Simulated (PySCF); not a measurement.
**NMR shielding calculation, with input and output: Si₃H₇F**

System: Si₃H₇F, SMILES F[SiH]([SiH3])[SiH3].
Method: GIAO KT3/6-31G NMR shielding, non-relativistic, IEF-PCM chloroform (PySCF 2.14.0).

The geometry comes from this level: GFN2-xTB. It belongs to a series of runs on one base structure; here: solvent chloroform; KT3/6-31G; guess sap. Figures and captions count atoms from 1; the log counts them from 0 in places.

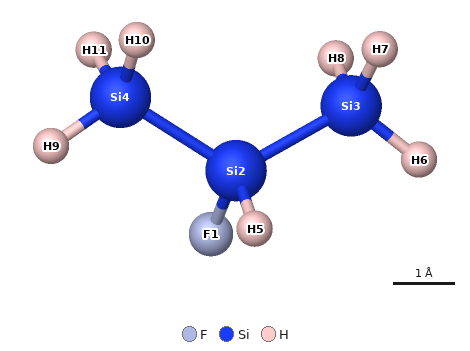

Fig. 1: The structure (ball-and-stick view, seen at a tilt; atoms are numbered from 1 in the order of the input). Bond lengths as drawn: F–Si 1.63 Å, H–Si 1.47 Å and Si–Si 2.32 Å.

**Input file**
```
{"job": {"kind": "nmr", "xc": "KT3", "basis": "6-31G", "solvent": "chloroform", "pop": false, "scf": {"guess": "sap"}}, "charge": 0, "multiplicity": 1}
F     -0.130663    -2.042349    -0.738030
Si     0.130489    -0.432465    -0.686690
Si    -1.940194     0.534340    -0.311469
Si     1.857202    -0.120333     0.824847
H      0.579541    -0.229105    -2.072534
H     -2.959476     0.212684    -1.314217
H     -1.805542     1.994767    -0.295777
H     -2.498136     0.148488     0.988736
H      3.098180    -0.826792     0.495324
H      2.190007     1.305707     0.905072
H      1.484015    -0.542272     2.178774
```

The first line tells a small driver script what to run in PySCF; the rest is the geometry in Å.

Run as:
```bash
OMP_NUM_THREADS=1 python <driver script> task.json out
```

**What the program printed**
```
final grid: 84992 points
cycle   1  E = -980.3198177379  dE = -9.841e-02  |g| = 6.669e-01  |ddm| = 2.962e+00
cycle   2  E = -980.3428162923  dE = -2.300e-02  |g| = 6.490e-01  |ddm| = 2.509e+00
cycle   3  E = -980.5272412943  dE = -1.844e-01  |g| = 4.391e-02  |ddm| = 1.230e+00
cycle   4  E = -980.5274706283  dE = -2.293e-04  |g| = 3.934e-02  |ddm| = 1.145e-01
cycle   5  E = -980.5277500967  dE = -2.795e-04  |g| = 5.018e-03  |ddm| = 4.890e-02
cycle   6  E = -980.5277601569  dE = -1.006e-05  |g| = 1.227e-03  |ddm| = 1.129e-02
cycle   7  E = -980.5277608004  dE = -6.435e-07  |g| = 9.420e-05  |ddm| = 2.389e-03
cycle   8  E = -980.5277608041  dE = -3.748e-09  |g| = 1.877e-05  |ddm| = 2.281e-04
cycle   9  E = -980.5277608043  dE = -2.046e-10  |g| = 1.617e-06  |ddm| = 5.147e-05
converged SCF energy = -980.5277608043

GIAO shielding tensors (ppm)
atom      isotropic    diamagn.    paramagn.     s11        s22        s33       span
  0 F      481.903     469.670      12.234    362.438    526.816    556.456    194.018
  1 Si     371.257     878.591    -507.334    255.811    342.439    515.520    259.709
  2 Si     531.382     883.215    -351.833    519.072    529.535    545.540     26.469
  3 Si     531.423     883.215    -351.793    519.134    529.530    545.604     26.471
  4 H       27.011      29.385      -2.374     23.972     25.682     31.379      7.407
  5 H       29.997      29.904       0.093     26.726     27.317     35.946      9.220
  6 H       30.213      30.426      -0.213     26.639     27.974     36.026      9.387
  7 H       29.951      30.526      -0.575     26.423     28.013     35.416      8.993
  8 H       29.999      29.905       0.094     26.727     27.319     35.951      9.224
  9 H       30.216      30.430      -0.214     26.637     27.977     36.032      9.395
 10 H       29.952      30.526      -0.574     26.426     28.011     35.419      8.993
```

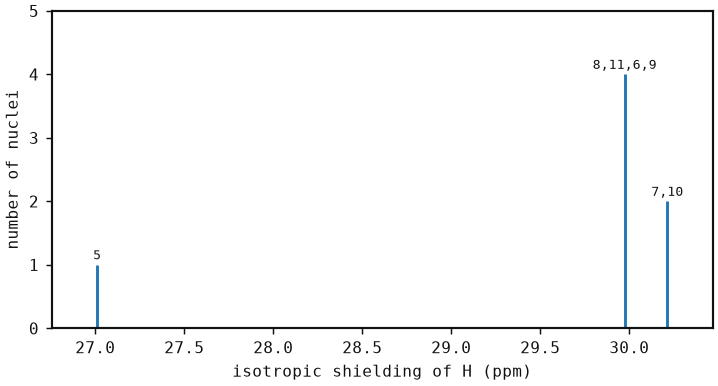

Fig. 2: Isotropic shieldings of the hydrogen nuclei in this fixed geometry, labelled by atom number; shielding grows to the right, so chemical shift grows to the left. The least shielded is H5 (27.0 ppm), the most shielded H10 (30.2 ppm).

**Key numbers**

```tsv
quantity	value
outcome	converged
total energy	−980.527761 hartree
HOMO	−7.14 eV
LUMO	−1.46 eV
dipole moment	2.32 D
isotropic shielding, F	481.9 ppm
isotropic shielding, Si	371.3 to 531.4 ppm
isotropic shielding, H	27.0 to 30.2 ppm
hardware	1 CPU thread, shared host
wall time	11 s
peak memory	0.85 GiB
```

Settings chosen away from the usual ones: solvent chloroform; KT3/6-31G; guess sap.
